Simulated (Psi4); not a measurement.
# SiCl2OF: single-point calculation

- system: SiCl2OF, multiplicity 2
- method: wB97M-V/heavy-aug-cc-pVDZ, UKS (Psi4 1.11)

The geometry comes from this level: PBE0-D4/def2-TZVP.

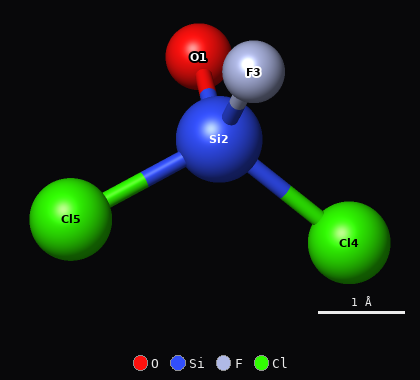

Figure 1. The structure as given in the input (ball-and-stick view, seen at a tilt; atoms are numbered from 1 in the order of the input). Bond lengths as drawn: Cl–Si 2.01 Å, F–Si 1.57 Å and O–Si 1.64 Å.

Input (job.in)
```
memory 1.6 GB

molecule {
  0 2
  O      2.27749793    -2.11819401     0.66329387
  Si     0.00377945    -0.07048678     0.13587131
  F     -1.78484632     0.33164693     2.47761992
  Cl    -2.05715586    -1.54163857    -2.69947377
  Cl     1.65483317     3.25977756    -0.65573497
  units bohr
  symmetry c1
}

set basis heavy-aug-cc-pVDZ
set reference uks
set puream true
set scf_type pk
set dft_radial_points 99
set dft_spherical_points 590
set maxiter 100

energy("wb97m-v")
print_variables()
```

Machine: 1 thread of AMD EPYC (Zen 5), 16 GiB of memory available, shared host.

Command:
```bash
psi4 -n 1 job.in job.out
```

What the program printed
```
Psi4 1.11 release

   => Loading Basis Set <=

    Name: HEAVY-AUG-CC-PVDZ
    Role: ORBITAL
    Keyword: BASIS

         ---------------------------------------------------------
                                   SCF
                              UKS Reference
                        1 Threads,   1525 MiB Core
         ---------------------------------------------------------

  ==> Geometry <==

    Molecular point group: c1
    Full point group: C1

    Geometry (in Bohr), charge = 0, multiplicity = 2:

       Center              X                  Y                   Z               Mass
    ------------   -----------------  -----------------  -----------------  -----------------
         O            2.363601662275    -2.347900175675     1.083482336378    15.994914619570
         SI           0.089883182275    -0.300192945675     0.556059776378    27.976926534650
         F           -1.698742587725     0.101940764325     2.897808386378    18.998403162730
         CL          -1.971052127725    -1.771344735675    -2.279285303622    34.968852682000
         CL           1.740936902275     3.030071394325    -0.235546503622    34.968852682000

  Running in c1 symmetry.

  Rotational constants: A =      0.10723  B =      0.06405  C =      0.05702 [cm^-1]
  Rotational constants: A =   3214.64003  B =   1920.23938  C =   1709.48496 [MHz]
  Nuclear repulsion =  367.622627064052267

  Charge       = 0
  Multiplicity = 2
  Electrons    = 65
  Nalpha       = 33
  Nbeta        = 32

  ==> Algorithm <==

  SCF Algorithm Type is PK.
  DIIS enabled.
  MOM disabled.
  Fractional occupation disabled.
  Guess Type is SAD.
  Energy threshold   = 1.00e-06
  Density threshold  = 1.00e-06
  Integral threshold = 1.00e-12

  ==> Primary Basis <==

  Basis Set: HEAVY-AUG-CC-PVDZ
    Blend: HEAVY-AUG-CC-PVDZ
    Number of shells: 51
    Number of basis functions: 127
    Number of Cartesian functions: 137
    Spherical Harmonics?: true
    Max angular momentum: 2

  ==> DFT Potential <==

   => LibXC <=

    Version 7.1.2

   => Composite Functional: WB97M-V <=

    wB97M-V Hyb-GGA Exchange-Correlation Functional

    Deriv               =              1
    GGA                 =           TRUE
    Meta                =           TRUE

    Exchange Hybrid     =           TRUE
    MP2 Hybrid          =          FALSE

   => Exchange-Correlation Functionals <=

    1.0000   wB97M-V exchange-correlation functional

   => Exact (HF) Exchange <=

    0.8500            HF,LR [omega = 0.3000]
    0.1500               HF

   => LibXC Density Thresholds  <==

    XC_HYB_MGGA_XC_WB97M_V:  1.00E-13

   => VV10 Non-Local Parameters <=

    VV10 B              =     6.0000E+00
    VV10 C              =     1.0000E-02

   => Molecular Quadrature <=

    Radial Scheme          =       TREUTLER
    Pruning Scheme         =           NONE
    Nuclear Scheme         =       TREUTLER

    Blocking Scheme        =         OCTREE
    BS radius alpha        =              1
    Pruning alpha          =              1
    Radial Points          =             99
    Spherical Points       =            590
    Total Points           =         283085
    Total Blocks           =           2174
    Max Points             =            256
    Max Functions          =            127
    Weights Tolerance      =       1.00E-15

  ==> Integral Setup <==

  Using in-core PK algorithm.
   Calculation information:
      Number of atoms:                   5
      Number of AO shells:              51
      Number of primitives:            209
      Number of atomic orbitals:       137
      Number of basis functions:       127

      Integral cutoff                 1.00e-12
      Number of threads:                 1

  Performing in-core PK
  Using 99108768 doubles for integral storage.
  We computed 865716 shell quartets total.
  Whereas there are 879801 unique shell quartets.

  Computing range-separated integrals for PK
  We computed 865716 wK shell quartets total.
  Whereas there are 879801 wK unique shell quartets.

  ==> DiskJK: Disk-Based J/K Matrices <==

    J tasked:                  Yes
    K tasked:                  Yes
    wK tasked:                 Yes
    Omega:               3.000E-01
    Memory [MiB]:             1029
    Schwarz Cutoff:          1E-12

  Cached 5.0% of DFT collocation blocks in 0.104 [GiB].

  Minimum eigenvalue in the overlap matrix is 5.2297225723E-04.
  Reciprocal condition number of the overlap matrix is 7.5126529329E-05.
    Using symmetric orthogonalization.

  ==> Pre-Iterations <==

  SCF Guess: Superposition of Atomic Densities via on-the-fly atomic UHF (no occupation information).

   -------------------------
    Irrep   Nso     Nmo
   -------------------------
     A        127     127
   -------------------------
    Total     127     127
   -------------------------

  ==> Iterations <==

                        Total Energy        Delta E     RMS |[F,P]|

   @UKS iter SAD: -1384.53365621274042   -1.38453e+03   0.00000e+00
   @UKS iter   1: -1384.59783734765278   -6.41811e-02   6.69968e-03 ADIIS/DIIS
   @UKS iter   2: -1383.68722175080188    9.10616e-01   1.30602e-02 ADIIS/DIIS
   @UKS iter   3: -1384.96946921151584   -1.28225e+00   1.60229e-03 ADIIS/DIIS
   @UKS iter   4: -1384.99129396089666   -2.18247e-02   1.27653e-03 ADIIS/DIIS
   @UKS iter   5: -1385.00359424163389   -1.23003e-02   6.82845e-04 ADIIS/DIIS
   @UKS iter   6: -1385.01509625455901   -1.15020e-02   1.42756e-04 ADIIS/DIIS
   @UKS iter   7: -1385.01587257396523   -7.76319e-04   6.89059e-05 DIIS
   @UKS iter   8: -1385.01609795614036   -2.25382e-04   2.18892e-05 DIIS
   @UKS iter   9: -1385.01612927143879   -3.13153e-05   1.30937e-05 DIIS
   @UKS iter  10: -1385.01613285584699   -3.58441e-06   5.35946e-06 DIIS
   @UKS iter  11: -1385.01613334061699   -4.84770e-07   2.99593e-06 DIIS
   @UKS iter  12: -1385.01613360133842   -2.60721e-07   1.33975e-06 DIIS
   @UKS iter  13: -1385.01613376840237   -1.67064e-07   1.23361e-06 DIIS
   @UKS iter  14: -1385.01613411162498   -3.43223e-07   1.19714e-06 DIIS
   @UKS iter  15: -1385.01613496571531   -8.54090e-07   1.02573e-06 DIIS
   @UKS iter  16: -1385.01613552274034   -5.57025e-07   9.27139e-07 DIIS
  Energy and wave function converged.

  ==> Post-Iterations <==

   Electrons on quadrature grid:
      Nalpha   =   32.9999987732 ; deviation = -1.227e-06
      Nbeta    =   31.9999986945 ; deviation = -1.306e-06
      Ntotal   =   64.9999974676 ; deviation = -2.532e-06

   @Spin Contamination Metric:   3.288679245E-03
   @S^2 Expected:                7.500000000E-01
   @S^2 Observed:                7.532886792E-01
   @S   Expected:                5.000000000E-01
   @S   Observed:                5.000000000E-01

    Orbital Energies [Eh]
    ---------------------

    Alpha Occupied:

       1A   -101.920432     2A   -101.920123     3A    -66.584950
       4A    -24.963608     5A    -19.457291     6A     -9.687615
       7A     -9.687340     8A     -7.390164     9A     -7.389872
      10A     -7.384485    11A     -7.384158    12A     -7.383717
      13A     -7.383447    14A     -5.597768    15A     -3.912531
      16A     -3.912454    17A     -3.911736    18A     -1.374850
      19A     -1.176611    20A     -1.005858    21A     -0.986255
      22A     -0.703065    23A     -0.618628    24A     -0.616073
      25A     -0.609956    26A     -0.575274    27A     -0.544694
      28A     -0.515890    29A     -0.514358    30A     -0.486330
      31A     -0.466663    32A     -0.462025    33A     -0.454848

    Alpha Virtual:

      34A      0.016803    35A      0.035923    36A      0.039305
      37A      0.041763    38A      0.077823    39A      0.091942
      40A      0.109848    41A      0.110591    42A      0.113304
      43A      0.123503    44A      0.140932    45A      0.143293
      46A      0.145648    47A      0.164924    48A      0.174486
      49A      0.196570    50A      0.205438    51A      0.216482
      52A      0.224039    53A      0.246650    54A      0.259055
      55A      0.279744    56A      0.284265    57A      0.289576
      58A      0.299653    59A      0.319639    60A      0.329570
      61A      0.344528    62A      0.380810    63A      0.408911
      64A      0.435122    65A      0.454775    66A      0.464324
      67A      0.479121    68A      0.487063    69A      0.526048
      70A      0.532307    71A      0.549852    72A      0.575960
      73A      0.613405    74A      0.645428    75A      0.650435
      76A      0.708601    77A      0.711474    78A      0.743149
      79A      0.817786    80A      0.831553    81A      0.836930
      82A      0.846697    83A      0.927459    84A      0.939396
      85A      0.949736    86A      0.962613    87A      0.998950
      88A      1.001690    89A      1.057231    90A      1.071356
      91A      1.087939    92A      1.200473    93A      1.224256
      94A      1.241113    95A      1.249413    96A      1.251160
      97A      1.260401    98A      1.276027    99A      1.296449
     100A      1.308895   101A      1.322721   102A      1.348992
     103A      1.356435   104A      1.377772   105A      1.398073
     106A      1.443180   107A      1.449129   108A      1.481911
     109A      1.520777   110A      1.568704   111A      1.608240
     112A      1.636094   113A      1.798665   114A      1.817362
     115A      1.985947   116A      2.505840   117A      2.861219
     118A      3.279287   119A      3.287355   120A      3.342473
     121A      3.373219   122A      3.379998   123A      4.566037
     124A      4.567602   125A      4.661440   126A      4.671487
     127A      4.714520

    Beta Occupied:

       1A   -101.920067     2A   -101.919820     3A    -66.585143
       4A    -24.963703     5A    -19.434545     6A     -9.687263
       7A     -9.687048     8A     -7.389543     9A     -7.389357
      10A     -7.383667    11A     -7.383477    12A     -7.383429
      13A     -7.383211    14A     -5.598011    15A     -3.912780
      16A     -3.912678    17A     -3.912131    18A     -1.374969
      19A     -1.111973    20A     -1.001643    21A     -0.984453
      22A     -0.699441    23A     -0.611590    24A     -0.609778
      25A     -0.602117    26A     -0.531504    27A     -0.530507
      28A     -0.496584    29A     -0.480319    30A     -0.467137
      31A     -0.455148    32A     -0.452872

    Beta Virtual:

      33A     -0.134216    34A      0.017647    35A      0.037632
      36A      0.039970    37A      0.042286    38A      0.078392
      39A      0.091973    40A      0.110096    41A      0.111125
      42A      0.113909    43A      0.125201    44A      0.143381
      45A      0.147305    46A      0.149236    47A      0.174830
      48A      0.175893    49A      0.197707    50A      0.208375
      51A      0.217555    52A      0.230061    53A      0.247567
      54A      0.260480    55A      0.280421    56A      0.286448
      57A      0.291913    58A      0.299886    59A      0.327762
      60A      0.331817    61A      0.346136    62A      0.382753
      63A      0.409242    64A      0.436371    65A      0.455868
      66A      0.464880    67A      0.480297    68A      0.487783
      69A      0.527719    70A      0.532701    71A      0.550764
      72A      0.577360    73A      0.614444    74A      0.645720
      75A      0.652065    76A      0.711607    77A      0.715425
      78A      0.744489    79A      0.818067    80A      0.835359
      81A      0.840609    82A      0.851354    83A      0.930087
      84A      0.945216    85A      0.953440    86A      0.967141
      87A      1.001997    88A      1.012042    89A      1.078221
      90A      1.079318    91A      1.092203    92A      1.209975
      93A      1.231458    94A      1.242451    95A      1.250212
      96A      1.252294    97A      1.264696    98A      1.278890
      99A      1.297719   100A      1.323823   101A      1.327768
     102A      1.350898   103A      1.363880   104A      1.382126
     105A      1.399364   106A      1.448955   107A      1.450939
     108A      1.495436   109A      1.521600   110A      1.584668
     111A      1.609116   112A      1.653907   113A      1.799455
     114A      1.820156   115A      1.986325   116A      2.539288
     117A      2.864023   118A      3.344706   119A      3.355689
     120A      3.400391   121A      3.407311   122A      3.418963
     123A      4.565958   124A      4.567563   125A      4.661357
     126A      4.671365   127A      4.714375

    Final Occupation by Irrep:
              A
    DOCC [    32 ]
    SOCC [     1 ]
    NA   [    33 ]
    NB   [    32 ]

  @UKS Final Energy: -1385.01613552274034

   => Energetics <=

    Nuclear Repulsion Energy =            367.6226270640522671
    One-Electron Energy =               -2645.8693545756841559
    Two-Electron Energy =                 966.7288117956413771
    DFT Exchange-Correlation Energy =     -73.7659548780162879
    Empirical Dispersion Energy =           0.0000000000000000
    VV10 Nonlocal Energy =                  0.2677350712662643
    Total Energy =                      -1385.0161355227405693

  UHF NO Occupations:
  HONO-2 :   31  A 1.9995654
  HONO-1 :   32  A 1.9995500
  HONO-0 :   33  A 1.0000000
  LUNO+0 :   34  A 0.0004500
  LUNO+1 :   35  A 0.0004346
  LUNO+2 :   36  A 0.0004214
  LUNO+3 :   37  A 0.0003108

Computation Completed

Properties will be evaluated at   0.000000,   0.000000,   0.000000 [a0]

Properties computed using the SCF density matrix

 Multipole Moments:

 ------------------------------------------------------------------------------------
     Multipole            Electronic (a.u.)      Nuclear  (a.u.)        Total (a.u.)
 ------------------------------------------------------------------------------------

 L = 1.  Multiply by 2.5417464519 to convert [e a0] to [Debye]
 Dipole X            :         -1.0587429            0.9665357           -0.0922072
 Dipole Y            :          0.8566525           -0.6700826            0.1865699
 Dipole Z            :         -0.0178165           -0.2191697           -0.2369861
 Magnitude           :                                                    0.3153933

 ------------------------------------------------------------------------------------

	total time  =        140 seconds =       2.33 minutes

  Variable Map:
  ----------------------------------------------------------------------------
  "CURRENT ENERGY"              =>   -1385.016135522740
  "CURRENT REFERENCE ENERGY"    =>   -1385.016135522740
  "DD SOLVATION ENERGY"         =>       0.000000000000
  "DFT FUNCTIONAL TOTAL ENERGY" =>   -1385.016135522741
  "DFT TOTAL ENERGY"            =>   -1385.016135522741
  "DFT VV10 ENERGY"             =>       0.267735071266
  "DFT XC ENERGY"               =>     -73.765954878016
  "GRID ELECTRONS ALPHA"        =>      32.999998773180
  "GRID ELECTRONS BETA"         =>      31.999998694460
  "GRID ELECTRONS TOTAL"        =>      64.999997467640
  "NUCLEAR REPULSION ENERGY"    =>     367.622627064052
  "ONE-ELECTRON ENERGY"         =>   -2645.869354575684
  "PCM POLARIZATION ENERGY"     =>       0.000000000000
  "PE ENERGY"                   =>       0.000000000000
  "SCF ITERATION ENERGY"        =>   -1385.016135522740
  "SCF ITERATIONS"              =>      16.000000000000
  "SCF TOTAL ENERGY"            =>   -1385.016135522740
  "TWO-ELECTRON ENERGY"         =>     966.728811795641
  "XC GRID RADIAL POINTS"       =>      99.000000000000
  "XC GRID SPHERICAL POINTS"    =>     590.000000000000
  "XC GRID TOTAL POINTS"        =>  283085.000000000000

  Array Variable Map:
  ----------------------------------------------------------------------------
  "CURRENT DIPOLE"              =>      -0.092207219627 ... -0.236986139289 1 by 3
  "SCF DIPOLE"                  =>      -0.092207219627 ... -0.236986139289 1 by 3
  "SCF TOTAL ENERGIES"          =>   -1384.533656212740 ... -1385.016135522740 1 by 17

    Psi4 run time: 0:02:20.25
```

Summary

```csv
quantity,value
outcome,converged
total energy,−1385.016136 hartree
basis functions,127
⟨S²⟩,0.753
dipole moment,0.80 D
wall time,2.4 min
peak memory,1.2 GiB
```
